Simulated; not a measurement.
# Charge state 0 of V_Si in SiO2 (P4_2/mnm)

One charge state (0) of a vacancy in SiO2 (P4_2/mnm), run in a cell of 96 host atoms with 1 Si taken out.

Program: an electronic-structure code. Level of theory: plane-wave PAW DFT, r2SCAN; relaxation and single points of a defect supercell. Results are calculated unless marked as measured.

### Step 1. Set-up

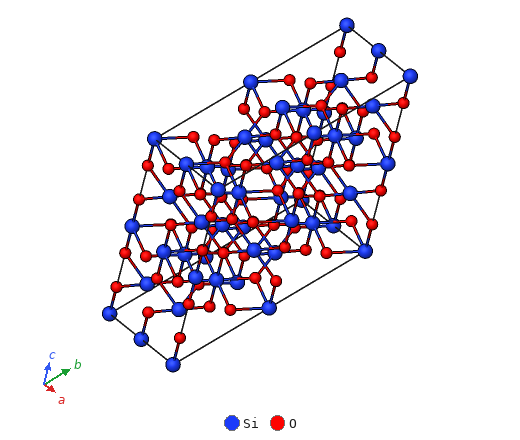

The cell as given, slightly off an axis (silicon blue, oxygen red). Some periodic images of atoms are drawn too.

The cell holds 95 atoms: 31 Si and 64 O. Its edges and angles: a = 9.926 Å, b = 9.926 Å, c = 11.836 Å, α = 53.4°, β = 53.4°, γ = 73.2°. It derives from SiO2 (space group P4_2/mnm). Nearest the centre at fractional (0.500, 0.500, 0.500): O24 at 1.76 Å, O22 at 1.76 Å, O83 at 1.76 Å, O81 at 1.76 Å, O88 at 1.81 Å, O79 at 1.81 Å, Si74 at 2.67 Å, Si14 at 2.67 Å.

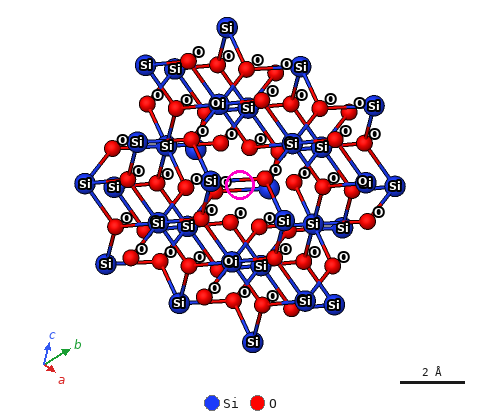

The atoms within 5 Å of the centre. A ring marks the centre wherever it is empty.

Known beforehand: the electronic dielectric constant, (3.41, 3.41, 3.58), and the static one, (11.60, 11.60, 9.01), computed on the host (DFPT, PBEsol, on the r2SCAN cell), and a cell off the functional's own equilibrium shifts the ionic part.

The cell's shortest repeat is 9.9 Å.

Spin is on, and the cell's moment is fixed at 2 μB.

### Step 2. Relaxation, r2SCAN

Each atom starts 0.05 Å or so off its site in a random direction: a symmetric start keeps its symmetry, and would miss off-centre moves and Jahn–Teller distortions. Forces are taken at one point at (¼, ¼, ¼). The moment is locked at 2 μB to get this spin state; other moments, where tried, are runs of their own.

The input, q0_M2.relax/input.yaml:

```yaml
crystal:
  lattice:
    - [0.0, 8.36959071, 5.3368095]
    - [8.36959071, 0.0, 5.3368095]
    - [8.36959071, 8.36959071, 0.0]
  atoms:
    - { symbol: Si, position: [0.0, 0.0, 0.0] }
    - { symbol: Si, position: [0.25, 0.25, 0.25] }
[... 1 atom line left out ...]
    - { symbol: Si, position: [0.375, 0.375, 0.375] }
[... 9 atom lines left out ...]
    - { symbol: Si, position: [0.25, 0.25, 0.75] }
[... 1 atom line left out ...]
    - { symbol: Si, position: [0.375, 0.375, 0.875] }
[... 1 atom line left out ...]
    - { symbol: O, position: [0.25, 0.25, 0.90305167] }
[... 1 atom line left out ...]
    - { symbol: O, position: [0.25, 0.25, 0.59694833] }
    - { symbol: O, position: [0.02805167, 0.22194833, 0.875] }
    - { symbol: O, position: [0.27805167, 0.47194833, 0.625] }
    - { symbol: O, position: [0.22194833, 0.02805167, 0.875] }
    - { symbol: O, position: [0.47194833, 0.27805167, 0.625] }
[... 3 atom lines left out ...]
    - { symbol: Si, position: [0.375, 0.875, 0.375] }
    - { symbol: O, position: [0.0, 0.5, 0.15305167] }
    - { symbol: O, position: [0.25, 0.75, 0.40305167] }
    - { symbol: O, position: [0.0, 0.5, 0.34694833] }
[... 3 atom lines left out ...]
    - { symbol: O, position: [0.22194833, 0.52805167, 0.375] }
    - { symbol: O, position: [0.47194833, 0.77805167, 0.125] }
[... 2 atom lines left out ...]
    - { symbol: Si, position: [0.125, 0.625, 0.625] }
[... 1 atom line left out ...]
    - { symbol: O, position: [0.0, 0.5, 0.65305167] }
[... 1 atom line left out ...]
    - { symbol: O, position: [0.0, 0.5, 0.84694833] }
    - { symbol: O, position: [0.25, 0.75, 0.59694833] }
[... 2 atom lines left out ...]
    - { symbol: O, position: [0.22194833, 0.52805167, 0.875] }
    - { symbol: O, position: [0.47194833, 0.77805167, 0.625] }
[... 3 atom lines left out ...]
    - { symbol: Si, position: [0.875, 0.375, 0.375] }
    - { symbol: O, position: [0.5, 0.0, 0.15305167] }
    - { symbol: O, position: [0.75, 0.25, 0.40305167] }
    - { symbol: O, position: [0.5, 0.0, 0.34694833] }
[... 1 atom line left out ...]
    - { symbol: O, position: [0.52805167, 0.22194833, 0.375] }
    - { symbol: O, position: [0.77805167, 0.47194833, 0.125] }
[... 4 atom lines left out ...]
    - { symbol: Si, position: [0.625, 0.125, 0.625] }
[... 1 atom line left out ...]
    - { symbol: O, position: [0.5, 0.0, 0.65305167] }
[... 1 atom line left out ...]
    - { symbol: O, position: [0.5, 0.0, 0.84694833] }
    - { symbol: O, position: [0.75, 0.25, 0.59694833] }
    - { symbol: O, position: [0.52805167, 0.22194833, 0.875] }
    - { symbol: O, position: [0.77805167, 0.47194833, 0.625] }
[... 3 atom lines left out ...]
    - { symbol: Si, position: [0.75, 0.75, 0.25] }
    - { symbol: Si, position: [0.625, 0.625, 0.125] }
[... 1 atom line left out ...]
    - { symbol: O, position: [0.5, 0.5, 0.15305167] }
    - { symbol: O, position: [0.75, 0.75, 0.40305167] }
    - { symbol: O, position: [0.5, 0.5, 0.34694833] }
    - { symbol: O, position: [0.75, 0.75, 0.09694833] }
    - { symbol: O, position: [0.52805167, 0.72194833, 0.375] }
    - { symbol: O, position: [0.77805167, 0.97194833, 0.125] }
    - { symbol: O, position: [0.72194833, 0.52805167, 0.375] }
[... 2 atom lines left out ...]
    - { symbol: Si, position: [0.625, 0.625, 0.625] }
[... 1 atom line left out ...]
    - { symbol: O, position: [0.5, 0.5, 0.65305167] }
[... 1 atom line left out ...]
    - { symbol: O, position: [0.5, 0.5, 0.84694833] }
[... 4 atom lines left out ...]
    - { symbol: O, position: [0.97194833, 0.77805167, 0.625] }
  host:
    repeats: [2, 2, 2]
    atoms:
      - { symbol: Si, position: [0.0, 0.0, 0.0] }
      - { symbol: Si, position: [0.5, 0.5, 0.5] }
      # ... 10 more atoms of the perfect host
basis:
  ecutwfc: 500
  xc_grid: 2
hamiltonian:
  xc: r2scan
  pseudopotentials: { kind: paw, paw: { folder: soft_1 } }
kpoints:
  mp_grid: { grid: [1, 1, 1], shift: [0.25, 0.25, 0.25] }
magnetization:
  spin_polarized: true
  initial_magnetization: 2
  spin_locking: { lock_magnetization: hard }
scf:
  occupations: { method: fixed }
  max_iter: 80
output:
  forces: true
  charged_corrections:
    epsilon: [3.41, 3.41, 3.58]
    static_epsilon: [11.6, 11.6, 9.01]
    defect_position: [0.5, 0.5, 0.5]
relax:
  f_tol: 0.02
  max_steps: 80
  random_displacement: { amplitude: 0.05, seed: 6324 }
checkpoint:
  write: "../q0_M2.relax.run"
  compress: false
  write_wavefunctions: true
  write_every: 100000
```

Started as:

```bash
$ dft run input.yaml --threads 4 --pin off --max-ram 15073MiB --backend cpu --events-out ev --progress --plain --runs-dir out
```

Numbers of over 12 decimals in the logs are rounded to 6 here.

Output:

```text
[... repeated set-up lines and file paths are left out, and long positions are rounded to six places ...]
Warning: This run holds its total moment fixed (magnetization.spin_locking.lock_magnetization: hard) and mixes its density by anderson or broyden (scf.mixing.algorithm, typed or taken by auto). [...]
Engine: dft, aarch64-unknown-linux-gnu
Pseudopotentials: kind: paw
Pseudopotential: Si, paw, valence charge 4, recommended cutoff 500 eV (meta_gga), soft_1/Si.paw
Pseudopotential: O, paw, valence charge 6, recommended cutoff 500 eV (meta_gga), soft_1/O.paw
Functional definition: r2SCAN
  parameter k0 = 0.174
  parameter k1 = 0.065
  parameter a1 = 4.9479
  exchange = r2scan_x(k0 = k0, k1 = k1, a1 = a1)
  correlation = r2scan_c
Crystal: 95 atoms, lattice volume = 747.688 Å³
Basis set: ecut = 500 eV, 18959 PW (Γ), exchange–correlation on 150×150×180 points (8 copies of the dense FFT grid, shifted against one another)
Bands: 350, of which v1, the nominal top of the filled ones, is band 254 counted from 1 (253 counted from 0)
Symmetry: 1 space group operations
k-points: 1
Non-local potential: Si, projectors of the file, l = 0: 2, l = 1: 2, l = 2: 1
Non-local potential: O, projectors of the file, l = 0: 2, l = 1: 2, l = 2: 1
PAW form: soft (Blöchl's): semilocal exchange-correlation on the pseudo side does not see the compensation charge
PAW frozen core: Si, regenerated for the run's functional (the file was generated under x = pbe(κ = 0.804, μ = 0.219515), c = pbe(β = 0.066725))
PAW frozen core: O, regenerated for the run's functional (the file was generated under x = pbe(κ = 0.804, μ = 0.219515), c = pbe(β = 0.066725))
PAW one-centre angular grid: Si, 302 points (default); XC on 160 Gauss nodes
PAW one-centre angular grid: O, 302 points (default); XC on 160 Gauss nodes
Initial density: superposition of atomic densities (chi_scale 0.1, normalization cell, long waves kept (reshape's long-wave potential 0.29 eV rms))
Starting moments: Σ|m| = 2 μB on 95 of 95 sites
Initial wavefunctions: pseudopotential atomic-orbital guess
Functional: x = r2scan, c = r2scan; τ floored in thin density (d = 2e-4 eV/Å³)
SCF iter   1: F=—  HF=-56307.189654 eV  |F-HF|=—  |Δ(HF+E_count)|=         —  Δρ=7.62e-2 (↑7.27e-2 ↓7.62e-2)  dr2=1.38e2  dr2_τ=4.37e0  dr2_m=1.01e0  M=2.000 μB ∫|m|=2.049 μB  β_m=1.20  ethr=3.10e-3  ⟨swp⟩=6.0  Hψ=2639  notcnv=0  defer=186
preconditioner: auto → Resta (q_TF=auto, 2.558 Å⁻¹)  ε∞=3.2  [insulator: Δε(μ)=0.144 eV  Ē_g=20.794 eV  n_scr=200 (ndim 8)  ℏωp=30.6 eV  f_vac=0.000  ε∞_Penn≈3.2]
spin=Collinear: Resta preconditioning applied to the charge; magnetization (m = ρ↑ − ρ↓) channel mixes plain (no charge-response kernel on spin).
SCF iter   2: F=—  HF=-56291.953736 eV  |F-HF|=—  |Δ(HF+E_count)|=    1.52e1  Δρ=5.21e-2 (↑4.25e-2 ↓5.21e-2)  dr2=6.33e1  dr2_τ=9.05e-1  dr2_m=1.00e0  M=2.000 μB ∫|m|=2.233 μB  β_m=1.20  ethr=3.10e-3  ⟨swp⟩=3.0  Hψ=1228  notcnv=0  defer=188  κ⁻¹=1.0e0(r=1)
SCF iter   3: F=—  HF=-56291.106907 eV  |F-HF|=—  |Δ(HF+E_count)|=   8.47e-1  Δρ=4.19e-2 (↑3.21e-2 ↓4.19e-2)  dr2=4.06e1  dr2_τ=6.48e-1  dr2_m=7.92e-1  M=2.000 μB ∫|m|=2.249 μB  β_m=1.20  ethr=3.10e-3  ⟨swp⟩=3.0  Hψ=1065  notcnv=0  defer=188  κ⁻¹=3.9e-1(r=2)
SCF iter   4: F=—  HF=-56291.574947 eV  |F-HF|=—  |Δ(HF+E_count)|=   4.68e-1  Δρ=3.92e-2 (↑2.62e-2 ↓3.92e-2)  dr2=3.14e1  dr2_τ=6.48e-1  dr2_m=9.13e-1  M=2.000 μB ∫|m|=2.257 μB  β_m=1.20  ethr=3.10e-3  ⟨swp⟩=3.5  Hψ=1053  notcnv=0  defer=188  κ⁻¹=2.5e-1(r=3)
SCF iter   5: F=—  HF=-56290.933785 eV  |F-HF|=—  |Δ(HF+E_count)|=   6.41e-1  Δρ=2.03e-2 (↑1.75e-2 ↓2.03e-2)  dr2=7.82e0  dr2_τ=1.14e-1  dr2_m=1.20e-1  M=2.000 μB ∫|m|=2.286 μB  β_m=1.20  ethr=3.10e-3  ⟨swp⟩=2.5  Hψ=1008  notcnv=0  defer=187  κ⁻¹=3.1e-2(r=4)
SCF iter   6: F=—  HF=-56290.636412 eV  |F-HF|=—  |Δ(HF+E_count)|=   2.97e-1  Δρ=1.64e-2 (↑1.49e-2 ↓1.64e-2)  dr2=4.63e0  dr2_τ=6.94e-2  dr2_m=7.77e-2  M=2.000 μB ∫|m|=2.365 μB  β_m=1.20  ethr=1.54e-3  ⟨swp⟩=2.0  Hψ=618  notcnv=0  defer=188  κ⁻¹=2.5e-3(r=5)
SCF iter   7: F=—  HF=-56290.936927 eV  |F-HF|=—  |Δ(HF+E_count)|=   3.01e-1  Δρ=1.58e-2 (↑1.17e-2 ↓1.58e-2)  dr2=4.92e0  dr2_τ=7.19e-2  dr2_m=1.48e-1  M=2.000 μB ∫|m|=2.456 μB  β_m=1.20  ethr=9.11e-4  ⟨swp⟩=3.0  Hψ=1018  notcnv=0  defer=188  κ⁻¹=1.4e-3(r=6)
SCF iter   8: F=—  HF=-56290.867221 eV  |F-HF|=—  |Δ(HF+E_count)|=   6.97e-2  Δρ=6.70e-3 (↑6.39e-3 ↓6.70e-3)  dr2=6.35e-1  dr2_τ=1.51e-2  dr2_m=3.89e-2  M=2.000 μB ∫|m|=2.702 μB  β_m=1.20  ethr=9.11e-4  ⟨swp⟩=2.0  Hψ=722  notcnv=0  defer=187  κ⁻¹=8.3e-4(r=7)
SCF iter   9: F=—  HF=-56290.997185 eV  |F-HF|=—  |Δ(HF+E_count)|=   1.30e-1  Δρ=8.46e-3 (↑8.46e-3 ↓5.21e-3)  dr2=8.51e-1  dr2_τ=1.69e-2  dr2_m=1.36e-1  M=2.000 μB ∫|m|=3.322 μB  β_m=1.20  ethr=1.25e-4  ⟨swp⟩=2.5  Hψ=913  notcnv=0  defer=188  κ⁻¹=7.0e-4(r=8)
SCF iter  10: F=—  HF=-56291.015621 eV  |F-HF|=—  |Δ(HF+E_count)|=   1.84e-2  Δρ=7.66e-3 (↑7.66e-3 ↓5.97e-3)  dr2=7.69e-1  dr2_τ=1.62e-2  dr2_m=1.32e-1  M=2.000 μB ∫|m|=3.493 μB  β_m=1.20  ethr=1.25e-4  ⟨swp⟩=2.0  Hψ=907  notcnv=0  defer=188  κ⁻¹=5.7e-5(r=8)
[...]
relax step  10: F+E_penalty+E_count = -56294.96604371 eV  Δ(F+E_penalty+E_count) = -1.299e-2 eV  max|allowed force component| = 6.251e-2 eV/Å  Δτ_max = 0.0133 Å  (10 SCF iters, dr2 threshold 1.41e-5 eV, accepted)
relax step  11: F+E_penalty+E_count = -56294.96714491 eV  Δ(F+E_penalty+E_count) = -1.101e-3 eV  max|allowed force component| = 2.900e-2 eV/Å  Δτ_max = 0.0042 Å  (13 SCF iters, accepted)
relax step  12: F+E_penalty+E_count = -56294.96747972 eV  Δ(F+E_penalty+E_count) = -3.348e-4 eV  max|allowed force component| = 1.589e-2 eV/Å  Δτ_max = 0.0010 Å  (11 SCF iters, accepted)
[...]
relax step  13: F+E_penalty+E_count = -56294.96757336 eV  Δ(F+E_penalty+E_count) = -9.364e-5 eV  max|allowed force component| = 7.502e-3 eV/Å  Δτ_max = 0.0010 Å  (11 SCF iters, accepted)
NSCF: frozen V_eff on 1 k-points
the band table was solved once a step of the walk had ended and its energy, with any forces and stress, was formed, with the checks that follow a solve (3600 applications of the Hamiltonian). They found nothing against the state; [...]
iter 1 solved again at ethr=9.22e-12 eV; its pass at ethr=3.10e-3 eV (dr2=4.68e-8 eV) is discarded
SCF iter   1: F=—  HF=-56294.967573 eV  |F-HF|=—  |Δ(HF+E_count)|=         —  Δρ=1.78e-6 (↑1.57e-6 ↓1.78e-6)  dr2=4.67e-8  dr2_τ=6.11e-10  dr2_m=3.21e-9  M=2.000 μB ∫|m|=3.289 μB  β_m=1.20  ethr=9.22e-12  ⟨swp⟩=1.0  Hψ=1946  notcnv=0
SCF iter   2: F=-56294.967573 eV  HF=-56294.967573 eV  |F-HF|=4.77e-9  |Δ(HF+E_count)|=   2.25e-9  Δρ=1.37e-6 (↑1.06e-6 ↓1.37e-6)  dr2=2.06e-8  dr2_τ=2.37e-10  dr2_m=5.11e-10  M=2.000 μB ∫|m|=3.289 μB  ethr=9.20e-12  ⟨swp⟩=3.0  Hψ=1603  notcnv=0
SCF 14 converged in 2 iterations: F = -56294.967573 eV  dr2 = 2.06e-8
NSCF: frozen V_eff on 1 k-points
the band table was solved once a step of the walk had ended and its energy, with any forces and stress, was formed, with the checks that follow a solve (2309 applications of the Hamiltonian). They found nothing against the state; [...]
SCF converged after 2 iterations
Stability not checked: this state was not tested for a lower state beside it, because the mixer in use, unlike msr1, does not test its closes by its own steps (another_mixer; see scf.mixing.algorithm and scf.lower_state_search)
Magnetization: 2.0000 μB (255.0000 up, 253.0000 down)
Absolute magnetization: 3.3076 μB (∫|ρ↑−ρ↓|, with the PAW one-centre terms)
Spin contamination: 0.5188 ħ² per cell (⟨S²⟩ above its minimum at these occupations)
Per-site moments (μB) at R_I (Å): [(-0.000135629, 0.722919), (0.000109641, 0.722428), (-0.000100593, 0.723882), [... 92 left out ...]
Free energy (F): -56294.967573 eV
Harris-Foulkes:  -56294.967573 eV  (|F-HF|=4.77e-9)
Internal energy: -56294.967573 eV  (E = F + TS)
E sigma→0 (E₀):  -56294.967573 eV
Fermi energy:    9.373366 (↑ 9.373366, ↓ 9.344421) eV
--- Per-component energies (eV) ---
  E_band       = 497.815098
  E_kinetic    = 12625.312569
  E_local      = -19642.272838  (includes V_loc(G=0)·N_el)
  E_nonlocal   = 3910.732565
  E_hartree    = 7206.085457
  E_xc         = -6290.042243
  E_vxc        = -8292.528235  (∫ρ·V_xc dr)
  E_paw        = -26673.938384  (= ΣΔE_a)
  E_vpaw       = -3011.072312  (= ΣTr[D̂ρ^β])
  E_aug_tail   = 0.019916  (compensation charges beyond the density's cutoff)
  E_vtau       = 495.452204  (kinetic-family band-sum trace: ∫τ·v_τ [+ j·A + Jᵃ·Aᵃ] dr)
  E_ewald      = -27426.450958
  E_core_change = -4.413658  (= ΣΔE_core)
  E_smearing   = -0.000000  (= −TS)
  E_closure    = 0.000000  (closes the sum)
  Σ components = -56294.967573   (vs F -56294.967573, Δ=0.00e0)
--- Forces (eV/Å), atoms counted from 1 ---
  atom   1  Si     0.00012381     0.00314906    -0.00161860
  atom   2  Si    -0.00191898    -0.00427497    -0.00261299
  [... 11 atoms left out ...]
  atom  14  Si     0.00060835     0.00160182     0.00110848
  [... 7 atoms left out ...]
  atom  22  O      0.00069968    -0.00347893    -0.00027134
  [... 1 atom left out ...]
  atom  24  O      0.00084840    -0.00104384     0.00032900
  [... 5 atoms left out ...]
  atom  30  O      0.00197524    -0.00091359    -0.00026601
  [... 23 atoms left out ...]
  atom  54  O     -0.00077095    -0.00078308     0.00035380
  [... 19 atoms left out ...]
  atom  74  Si     0.00410237    -0.00276034    -0.00219385
  [... 4 atoms left out ...]
  atom  79  O      0.00128869     0.00073468     0.00070332
  [... 1 atom left out ...]
  atom  81  O      0.00114802     0.00029486    -0.00004424
  [... 1 atom left out ...]
  atom  83  O     -0.00390693     0.00114424     0.00094241
  [... 4 atoms left out ...]
  atom  88  O      0.00015384     0.00063156    -0.00116811
  [... 7 atoms left out ...]
  max |Σ_I F_I| component: 5.26e-3 eV/Å
--- Band table (eV) ---
  k-point 0 ↑: bands = ["-13.6996", "-13.0171", "-12.8848", "-12.8110", [... 342 left out ...] "23.6679", "23.7459", "23.7673", "23.8456"]
  k-point 0 ↓: bands = ["-13.6743", "-12.9917", "-12.8556", "-12.7761", [... 342 left out ...] "23.6805", "23.7546", "23.7769", "23.8627"]
--- Relaxed structure (13 steps of the walk, 11 accepted, 0 SCFs on fresh bases) ---
  F+E_penalty+E_count = -56294.96757336 eV   max|allowed force component| = 7.502e-3 eV/Å
  atoms:
    - { symbol: Si, position: [-0.000241, -0.000211, 0.000414] }
    - { symbol: Si, position: [0.250829, 0.249276, 0.249488] }
    [... 11 atoms left out ...]
    - { symbol: Si, position: [0.252508, 0.257821, 0.744334] }
    [... 7 atoms left out ...]
    - { symbol: O, position: [0.262081, 0.467071, 0.635921] }
    [... 1 atom left out ...]
    - { symbol: O, position: [0.467289, 0.257060, 0.630970] }
    [... 5 atoms left out ...]
    - { symbol: O, position: [0.249905, 0.750057, 0.403043] }
    [... 23 atoms left out ...]
    - { symbol: O, position: [0.752774, 0.247060, 0.403366] }
    [... 19 atoms left out ...]
    - { symbol: Si, position: [0.741485, 0.747543, 0.255910] }
    [... 4 atoms left out ...]
    - { symbol: O, position: [0.499636, 0.498523, 0.341585] }
    [... 1 atom left out ...]
    - { symbol: O, position: [0.531335, 0.737383, 0.365318] }
    [... 1 atom left out ...]
    - { symbol: O, position: [0.741994, 0.530866, 0.357438] }
    [... 4 atoms left out ...]
    - { symbol: O, position: [0.502124, 0.499240, 0.657195] }
    [... 7 atoms left out ...]
```

Elapsed: 13 min, on 4 threads of Arm Neoverse V2, shared host; peak memory 4.1 GiB.

The steps of the relaxation:

```tsv
step	energy less that of the first step (eV)	largest force component (eV/Å)
1	0.0000	2.5721
2	-2.2442	1.7015
3	-3.4676	0.6903
4	-3.5141	0.4585
5	-3.3517	0.9466
6	-3.5270	0.4701
7	-3.4861	0.8090
8	-3.6179	0.2552
9	-3.6277	0.2191
10	-3.6407	0.0625
11	-3.6418	0.0290
12	-3.6421	0.0159
13	-3.6422	0.0075
```

Relaxation steps 5, 7 were tried and not accepted.

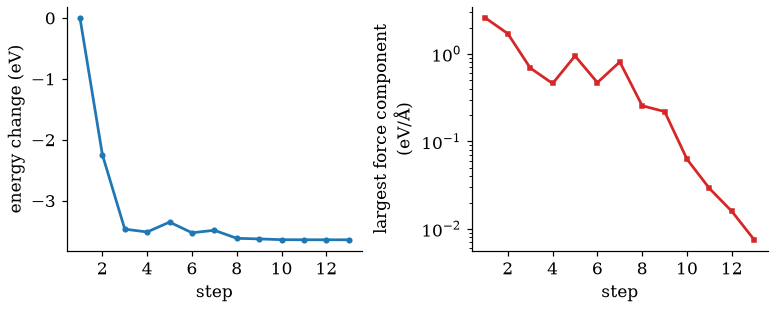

Energy and largest force along the relaxation.

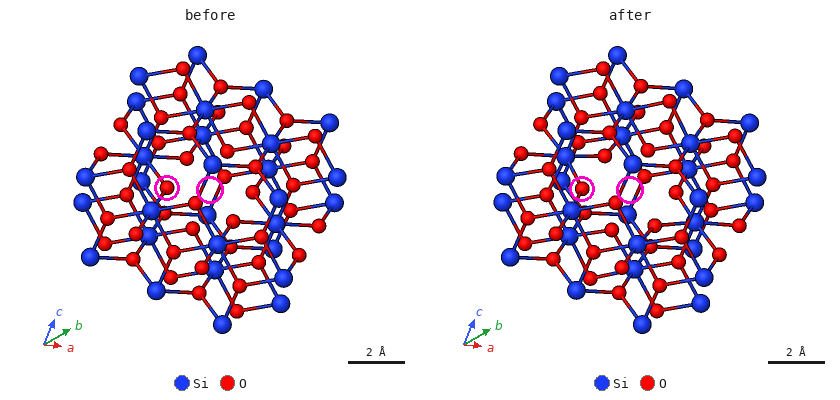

Before and after: the atoms that start within 5 Å of the centre. O24, which moves most, is ringed if it is among them. A ring with no atom in it marks the empty centre.

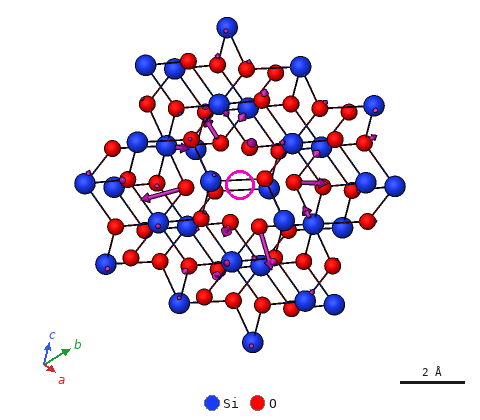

Displacements in the relaxation from the typed sites near the centre, exaggerated, the mean shift taken out; the longest in the cell stands for 0.18 Å. A ring marks the centre wherever it is empty.

The atoms that moved most (Å, from the sites as typed, ahead of the random displacement, the mean shift of all atoms taken out):

```tsv
atom	dx	dy	dz	length
O24	-0.124	0.010	-0.134	0.183
O83	-0.122	0.020	0.125	0.175
O22	0.052	-0.043	-0.109	0.128
O81	0.050	-0.054	0.102	0.126
O79	-0.055	-0.049	-0.007	0.074
Si74	0.031	-0.023	-0.056	0.068
Si14	0.020	-0.027	0.058	0.067
O88	0.030	0.052	0.010	0.061
```

The largest force component ends at 0.0075 eV/Å, within the tolerance of 0.02 eV/Å. The energy fell by 3.64 eV, counted from the randomly displaced start.

The atoms nearest to the centre after the run:

```tsv
atom	distance (Å)
O88	1.869
O81	1.882
O79	1.886
O22	1.887
O83	1.920
O24	1.928
Si74	2.610
Si14	2.613
```

(Part 1 of 2 ends here.)

[Logs are printed without paths, hosts, clocks, repeated set-up lines and the standing remarks that a program may print on its own settings, such as how far it seeks lower states.]

[Hosts, paths, dates, database ids (printed as entryN), source tags and the programs' standing remarks are cut or masked in the printed files.]

[A defect's name tells the site on which it was built; relaxed atoms can leave that site.]

[For some hosts the program warned that the k-mesh of the response run may be too coarse for force constants and the static dielectric constant; such warnings are not shown here.]
